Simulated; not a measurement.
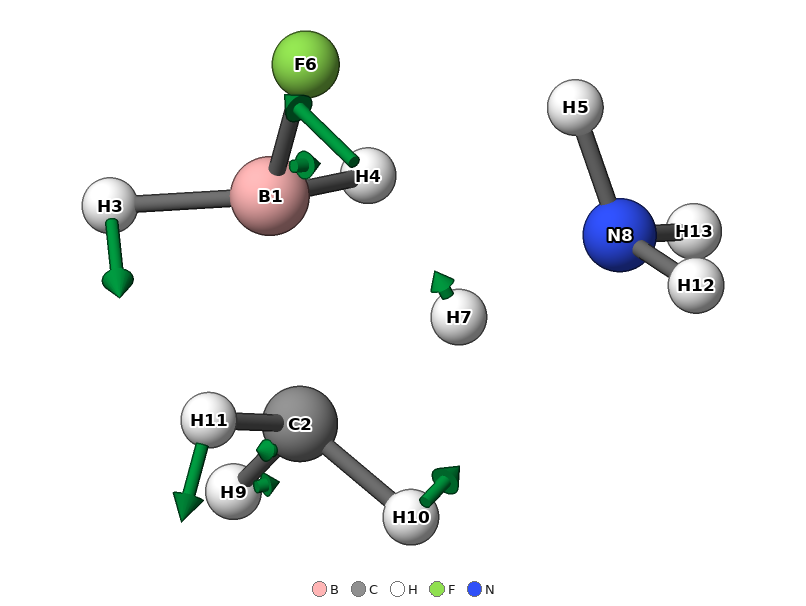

The arrows show one normal mode. Harmonic vibrations computed with RKS PBE0-D4/def2-TZVP at a stationary point of the same level. It is a saddle point of order 1.

At what wavenumber does it lie?

Answer. 928 cm⁻¹; it is mode 13 of 33 counted from the lowest.

Timing: the PBE0-D4/def2-TZVP vibrational analysis behind this (13 atoms in its input) took 93 s of wall time on 4 threads of Arm Neoverse V2. The host was shared, so the time is rough. The program was a development build.
